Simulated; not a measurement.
**Geometry relaxation of CH$_{2}$NOS (charge −1)**

The run: geometry relaxation of CH$_{2}$NOS, charge −1. Method and program: RKS PBE-D4/def2-SVP.

It belongs to a series of runs on one base structure; here: end point B relaxed.

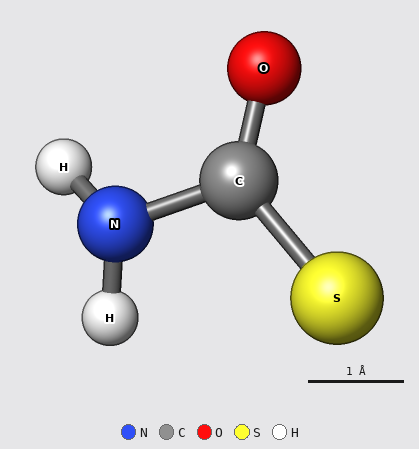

Figure 1. The structure as given in the input (ball-and-stick view, seen at a tilt). Bond lengths as drawn: C–N 1.41 Å, C–O 1.22 Å, C–S 1.69 Å and H–N 1.01 Å.

### Results in brief

| quantity | value |
| --- | --- |
| outcome | converged |
| total energy | −15426.9121 eV |
| mean-field energy | −15426.7813 eV |
| largest force (length of the vector) at the end | 0.005 eV/Å |
| hardware | 1 thread of Arm Neoverse V2, 24 GiB of memory available, shared host |
| wall time | 16 s |
| peak memory | 0.15 GiB |

### The input
```yaml
crystal:
  periodic: [false, false, false]
  atoms:
    - { symbol: "N", position_ang: [-0.77419, 0.06937, 0.10111] }
    - { symbol: C, position_ang: [0.62956, 0.14999, 0.05383] }
    - { symbol: O, position_ang: [1.25469, 0.28901, 1.09777] }
    - { symbol: S, position_ang: [1.24234, 0.07479, -1.5228] }
    - { symbol: H, position_ang: [-1.19843, 0.42682, 0.94726] }
    - { symbol: H, position_ang: [-1.23398, 0.33689, -0.75606] }
total_charge: -1
basis:
  gaussian: { orbitals: def2-SVP }
hamiltonian:
  xc: pbe
  dispersion: d4
relax:
  f_tol: 0.015
  max_steps: 40
output:
  orbitals: {}
```

Run as:
```bash
dft run input.yaml --threads 1 --pin off --max-ram 2048MiB --backend cpu --events-out ev --progress --plain --runs-dir out
```

### What the program printed
```
The last accepted step is kept in [file] (removed where the run ends without a failure and the disk answers)
Engine: dft, aarch64-unknown-linux-gnu
Functional definition: PBE
  parameter kappa = 0.804
  parameter beta = 0.06672455060314922
  exchange = pbe_x(kappa = kappa, mu = beta*pi^2/3)
  correlation = pbe_c(beta = beta)
794 factors; their error is unknown
mean field evaluation 1: about -15424.2445 eV, gradient 3.5e1 eV
mean field evaluation 2: about -15419.7017 eV, gradient 6.1e1 eV
mean field evaluation 4: about -15426.6720 eV, gradient 5.2e0 eV
mean field evaluation 8: about -15426.7239 eV, gradient 1.2e-1 eV
mean field evaluation 16: about -15426.6747 eV, gradient 1.5e-4 eV
mean field -15426.67465905 eV, -566.9198371444 hartree, gradient 2.4e-5 eV, S^2 0.000000; 0 other end points of the search recorded, 0 dependent functions left out
the calculation of the forces begins
reference -15426.67467864 eV, -566.9198378645 hartree; 20, 20 occupied and 50, 50 virtual orbitals, 794 factors
relax step   1: F+E_penalty+E_count = -15426.80667907 eV  Δ(F+E_penalty+E_count) = +0.000e0 eV  max|allowed force component| = 1.715e0 eV/Å  Δτ_max = 0.0000 Å  (26 SCF iters, accepted)
these checks for a lower state are left out or cut short: starts, cluster_reference, orbital_swaps, neighbouring_geometries, increment
794 factors; their error is unknown
mean field -15426.70232515 eV, -566.9208538548 hartree, gradient 1.6e-5 eV, S^2 0.000000; 0 other end points of the search recorded, 0 dependent functions left out
the calculation of the forces begins
reference -15426.70234477 eV, -566.9208545760 hartree; 20, 20 occupied and 50, 50 virtual orbitals, 794 factors
relax step   2: F+E_penalty+E_count = -15426.83341828 eV  Δ(F+E_penalty+E_count) = -2.674e-2 eV  max|allowed force component| = 1.223e0 eV/Å  Δτ_max = 0.0844 Å  (30 SCF iters, accepted)
these checks for a lower state are left out or cut short: starts, cluster_reference, orbital_swaps, neighbouring_geometries, increment
794 factors; their error is unknown
mean field evaluation 32: about -15426.7690 eV, gradient 1.2e-5 eV
mean field -15426.76901834 eV, -566.9233047844 hartree, gradient 1.2e-5 eV, S^2 0.000000; 0 other end points of the search recorded, 0 dependent functions left out
the calculation of the forces begins
reference -15426.76903801 eV, -566.9233055073 hartree; 20, 20 occupied and 50, 50 virtual orbitals, 794 factors
relax step   3: F+E_penalty+E_count = -15426.89963391 eV  Δ(F+E_penalty+E_count) = -6.622e-2 eV  max|allowed force component| = 5.179e-1 eV/Å  Δτ_max = 0.0774 Å  (30 SCF iters, accepted)
these checks for a lower state are left out or cut short: starts, cluster_reference, orbital_swaps, neighbouring_geometries, increment
794 factors; their error is unknown
mean field -15426.77315539 eV, -566.9234568180 hartree, gradient 1.5e-5 eV, S^2 0.000000; 0 other end points of the search recorded, 0 dependent functions left out
the calculation of the forces begins
reference -15426.77317504 eV, -566.9234575405 hartree; 20, 20 occupied and 50, 50 virtual orbitals, 794 factors
relax step   4: F+E_penalty+E_count = -15426.90383761 eV  Δ(F+E_penalty+E_count) = -4.204e-3 eV  max|allowed force component| = 3.558e-1 eV/Å  Δτ_max = 0.0063 Å  (31 SCF iters, accepted)
these checks for a lower state are left out or cut short: starts, cluster_reference, orbital_swaps, neighbouring_geometries, increment
794 factors; their error is unknown
mean field -15426.77785072 eV, -566.9236293684 hartree, gradient 1.5e-5 eV, S^2 0.000000; 0 other end points of the search recorded, 0 dependent functions left out
the calculation of the forces begins
reference -15426.77787036 eV, -566.9236300901 hartree; 20, 20 occupied and 50, 50 virtual orbitals, 794 factors
relax step   5: F+E_penalty+E_count = -15426.90862181 eV  Δ(F+E_penalty+E_count) = -4.784e-3 eV  max|allowed force component| = 1.574e-1 eV/Å  Δτ_max = 0.0127 Å  (31 SCF iters, accepted)
these checks for a lower state are left out or cut short: starts, cluster_reference, orbital_swaps, neighbouring_geometries, increment
794 factors; their error is unknown
mean field -15426.78087962 eV, -566.9237406784 hartree, gradient 1.6e-5 eV, S^2 0.000000; 0 other end points of the search recorded, 0 dependent functions left out
the calculation of the forces begins
reference -15426.78089917 eV, -566.9237413968 hartree; 20, 20 occupied and 50, 50 virtual orbitals, 794 factors
relax step   6: F+E_penalty+E_count = -15426.91171304 eV  Δ(F+E_penalty+E_count) = -3.091e-3 eV  max|allowed force component| = 1.406e-1 eV/Å  Δτ_max = 0.0340 Å  (30 SCF iters, accepted)
these checks for a lower state are left out or cut short: starts, cluster_reference, orbital_swaps, neighbouring_geometries, increment
794 factors; their error is unknown
mean field -15426.78119800 eV, -566.9237523787 hartree, gradient 1.5e-5 eV, S^2 0.000000; 0 other end points of the search recorded, 0 dependent functions left out
the calculation of the forces begins
reference -15426.78121756 eV, -566.9237530976 hartree; 20, 20 occupied and 50, 50 virtual orbitals, 794 factors
relax step   7: F+E_penalty+E_count = -15426.91201110 eV  Δ(F+E_penalty+E_count) = -2.981e-4 eV  max|allowed force component| = 6.938e-2 eV/Å  Δτ_max = 0.0046 Å  (32 SCF iters, accepted)
these checks for a lower state are left out or cut short: starts, cluster_reference, orbital_swaps, neighbouring_geometries, increment
794 factors; their error is unknown
mean field evaluation 64: about -15426.7813 eV, gradient 7.4e-5 eV
mean field -15426.78125521 eV, -566.9237544810 hartree, gradient 1.5e-5 eV, S^2 0.000000; 0 other end points of the search recorded, 0 dependent functions left out
the calculation of the forces begins
reference -15426.78127478 eV, -566.9237552002 hartree; 20, 20 occupied and 50, 50 virtual orbitals, 794 factors
relax step   8: F+E_penalty+E_count = -15426.91206434 eV  Δ(F+E_penalty+E_count) = -5.324e-5 eV  max|allowed force component| = 2.967e-2 eV/Å  Δτ_max = 0.0028 Å  (32 SCF iters, accepted)
these checks for a lower state are left out or cut short: starts, cluster_reference, orbital_swaps, neighbouring_geometries, increment
794 factors; their error is unknown
mean field -15426.78127028 eV, -566.9237550347 hartree, gradient 1.1e-5 eV, S^2 0.000000; 0 other end points of the search recorded, 0 dependent functions left out
the calculation of the forces begins
reference -15426.78128984 eV, -566.9237557538 hartree; 20, 20 occupied and 50, 50 virtual orbitals, 794 factors
relax step   9: F+E_penalty+E_count = -15426.91208450 eV  Δ(F+E_penalty+E_count) = -2.016e-5 eV  max|allowed force component| = 4.444e-3 eV/Å  Δτ_max = 0.0015 Å  (22 SCF iters, accepted)
```

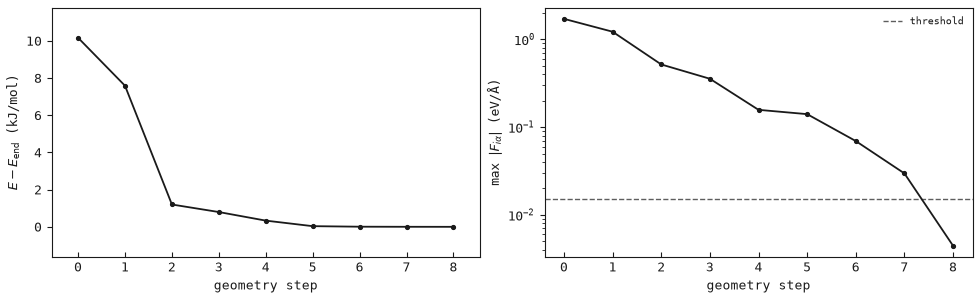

Figure 2. Progress of the relaxation, step by step (the first geometry is step 0 here and step 1 in the log).

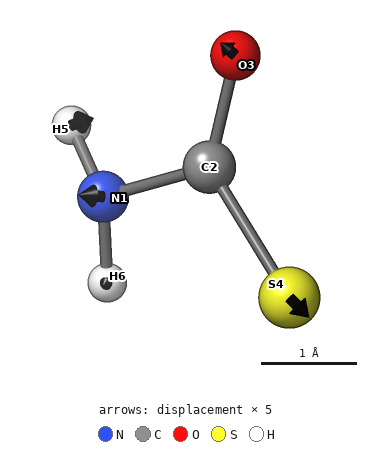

Figure 3. The starting structure with the displacements as black arrows, magnified 5 times (ball-and-stick view, seen at a tilt). The two geometries are laid on each other by the best rigid fit. H5 moves most after the best rigid fit: 0.061 Å. Largest moves by element: H 0.061 Å, S 0.060 Å, N 0.059 Å, O 0.043 Å, C 0.006 Å. Among the contacts that change: C2–S4 1.693 → 1.749 Å, N1–C2 1.407 → 1.435 Å, C2–O3 1.225 → 1.243 Å, N1–H5 1.012 → 1.029 Å. Among the angles that change: C2–N1–H5 115.2° → 111.2°, C2–N1–H6 114.3° → 110.9°. After 8 geometry steps the energy has fallen by 10.2 kJ/mol. Largest force component: 1.7 eV/Å at the start, 0.0044 eV/Å at the end. (Atoms are counted from 1 in the order of the input.)

```
794 factors; their error is unknown
mean field -15426.78127028 eV, -566.9237550347 hartree, gradient 1.1e-5 eV, S^2 0.000000; 1 other end points of the search recorded, 0 dependent functions left out
the calculation of the forces begins
reference -15426.78128984 eV, -566.9237557538 hartree; 20, 20 occupied and 50, 50 virtual orbitals, 794 factors
Total energy: -15426.91210407 eV, -566.9285630879 hartree
Atom 0 at    -0.797382     0.018170     0.117449 Å, force     0.003168    -0.001692     0.000565 eV/Å
Atom 1 at     0.630077     0.155860     0.055001 Å, force    -0.002897     0.000267     0.004445 eV/Å
Atom 2 at     1.238169     0.270727     1.132815 Å, force    -0.000384     0.000014    -0.002366 eV/Å
Atom 3 at     1.260945     0.098222    -1.574880 Å, force     0.002039    -0.000415    -0.003106 eV/Å
Atom 4 at    -1.179860     0.485250     0.950876 Å, force    -0.001774     0.000583     0.001142 eV/Å
Atom 5 at    -1.231958     0.318642    -0.760151 Å, force    -0.000151     0.001243    -0.000680 eV/Å
Dipole moment:    -0.677927     0.173322     0.147999 e Å
```

### Trajectory as extended XYZ (Å, eV, eV/Å), 9 frames, from step=1 to step=9
```
6
Properties=species:S:1:pos:R:3:forces:R:3 step=1 energy=-15426.80668
N    -0.7742    0.0694    0.1011   -0.5027  -0.5868   0.2381
C     0.6296    0.1500    0.0538   -0.3933   0.3489  -0.3071
O     1.2547    0.2890    1.0978    0.5802   0.0028   1.6834
S     1.2423    0.0748   -1.5228    0.6692  -0.1654  -1.7146
H    -1.1984    0.4268    0.9473   -0.1824   0.2969   0.6094
H    -1.2340    0.3369   -0.7561   -0.1709   0.1035  -0.5092
6
Properties=species:S:1:pos:R:3:forces:R:3 step=2 energy=-15426.83342
N    -0.7790    0.0697    0.1020   -0.1652   0.1038   0.0543
C     0.6324    0.2331    0.0395    0.2997  -1.2227   0.6282
O     1.2567    0.2572    1.1191   -0.2010   0.5452   0.0542
S     1.2751    0.0408   -1.5494    0.1684   0.3398  -0.7125
H    -1.2072    0.4124    0.9663   -0.0190   0.1574   0.1648
H    -1.2581    0.3337   -0.7564   -0.0829   0.0765  -0.1890
6
Properties=species:S:1:pos:R:3:forces:R:3 step=3 energy=-15426.89963
N    -0.7897    0.0604    0.1114   -0.0360  -0.1993   0.0545
C     0.6312    0.1562    0.0478    0.4382   0.2514   0.5179
O     1.2555    0.2741    1.1274   -0.4135  -0.1164  -0.3866
S     1.2819    0.0831   -1.5706   -0.0999  -0.0387  -0.0918
H    -1.2042    0.4550    0.9641    0.1025   0.0591   0.0178
H    -1.2547    0.3182   -0.7590    0.0088   0.0439  -0.1119
6
Properties=species:S:1:pos:R:3:forces:R:3 step=4 energy=-15426.90384
N    -0.7883    0.0579    0.1112   -0.0832  -0.1606   0.0272
C     0.6315    0.1624    0.0490    0.3363   0.1003   0.3558
O     1.2516    0.2721    1.1281   -0.2741  -0.0424  -0.2326
S     1.2779    0.0813   -1.5709   -0.0639  -0.0019  -0.0960
H    -1.2007    0.4546    0.9637    0.0727   0.0650   0.0288
H    -1.2520    0.3186   -0.7600    0.0122   0.0395  -0.0832
6
Properties=species:S:1:pos:R:3:forces:R:3 step=5 energy=-15426.90862
N    -0.7874    0.0485    0.1122   -0.1574  -0.1006  -0.0093
C     0.6321    0.1647    0.0535    0.1025  -0.0246  -0.0222
O     1.2418    0.2698    1.1317    0.0108   0.0255   0.0416
S     1.2681    0.0850   -1.5748   -0.0082   0.0229  -0.0178
H    -1.1908    0.4623    0.9616    0.0235   0.0512   0.0118
H    -1.2439    0.3166   -0.7631    0.0289   0.0257  -0.0042
6
Properties=species:S:1:pos:R:3:forces:R:3 step=6 energy=-15426.91171
N    -0.7947    0.0160    0.1189   -0.1406   0.0433  -0.0275
C     0.6298    0.1557    0.0551    0.0907   0.0071   0.0875
O     1.2386    0.2695    1.1342   -0.0191  -0.0012  -0.0801
S     1.2581    0.0996   -1.5761    0.0118   0.0018   0.0058
H    -1.1823    0.4881    0.9482    0.0367  -0.0255  -0.0021
H    -1.2296    0.3180   -0.7592    0.0204  -0.0254   0.0164
6
Properties=species:S:1:pos:R:3:forces:R:3 step=7 energy=-15426.91201
N    -0.7984    0.0183    0.1176    0.0694  -0.0173   0.0225
C     0.6304    0.1560    0.0559   -0.0286  -0.0058  -0.0032
O     1.2396    0.2703    1.1331   -0.0171  -0.0009  -0.0111
S     1.2591    0.0987   -1.5750    0.0078   0.0002  -0.0010
H    -1.1806    0.4857    0.9506   -0.0143   0.0104   0.0082
H    -1.2301    0.3179   -0.7611   -0.0172   0.0134  -0.0155
6
Properties=species:S:1:pos:R:3:forces:R:3 step=8 energy=-15426.91206
N    -0.7980    0.0181    0.1175    0.0297  -0.0093  -0.0063
C     0.6300    0.1558    0.0547   -0.0138  -0.0021   0.0090
O     1.2376    0.2704    1.1329   -0.0004   0.0008  -0.0042
S     1.2616    0.0987   -1.5747   -0.0003  -0.0012  -0.0046
H    -1.1785    0.4860    0.9509   -0.0128   0.0060   0.0078
H    -1.2328    0.3179   -0.7602   -0.0023   0.0058  -0.0016
6
Properties=species:S:1:pos:R:3:forces:R:3 step=9 energy=-15426.91208
N    -0.7974    0.0182    0.1174    0.0032  -0.0017   0.0006
C     0.6301    0.1559    0.0550   -0.0029   0.0003   0.0044
O     1.2382    0.2707    1.1328   -0.0004   0.0000  -0.0024
S     1.2609    0.0982   -1.5749    0.0020  -0.0004  -0.0031
H    -1.1799    0.4853    0.9509   -0.0018   0.0006   0.0011
H    -1.2320    0.3186   -0.7602   -0.0002   0.0012  -0.0007
```

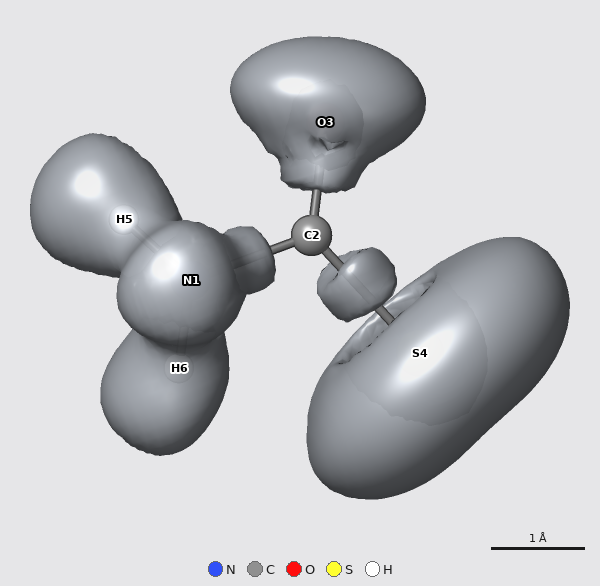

Figure 4. Isosurface of the ELF at 0.75 (grey), seen face on. Only the valence region is drawn (cores and ρ < 0.01 e/Å³ removed). Profiles from the grid: C–O (1.24 Å): the ELF peaks at about 0.85 between the atoms (a multiple bond by its length, whose ELF region spreads away from the axis).

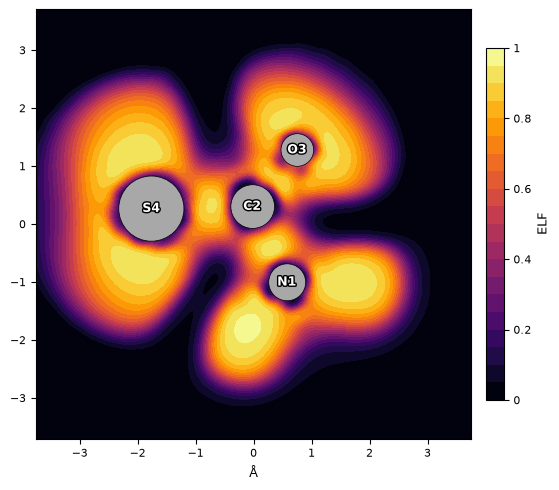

Figure 5. ELF on the plane of atoms O3, C2 and S4. Grey discs, where drawn, cover atomic cores. The plane passes through N, C, O and S nuclei. C–O (1.24 Å): the ELF peaks at about 0.85 between the atoms (a double or triple bond). C–N (1.44 Å): the ELF peaks at about 0.95 between the atoms, as expected for localised, shared-pair bonding. C–S (1.75 Å): the ELF peaks at about 0.90 between the atoms (a shared electron pair).
